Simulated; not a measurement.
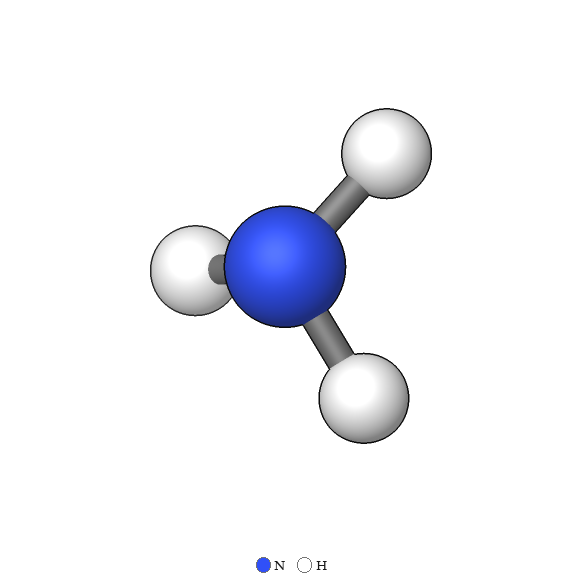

The geometry was computed by an optimisation with PBE0-D4/def2-TZVP. Level of theory: RKS PBE0-D4/def2-TZVP.

Computed properties:

The species is NH₃.
- dipole moment: 1.69 D
- harmonic zero-point energy: 90.5 kJ/mol

Timing: the PBE0-D4/def2-TZVP vibrational analysis behind this (4 atoms in its input) took 3.4 s (wall time) on 4 threads of Intel Xeon at 2.5 GHz. The host was shared, so the time is rough. The program was a development build.
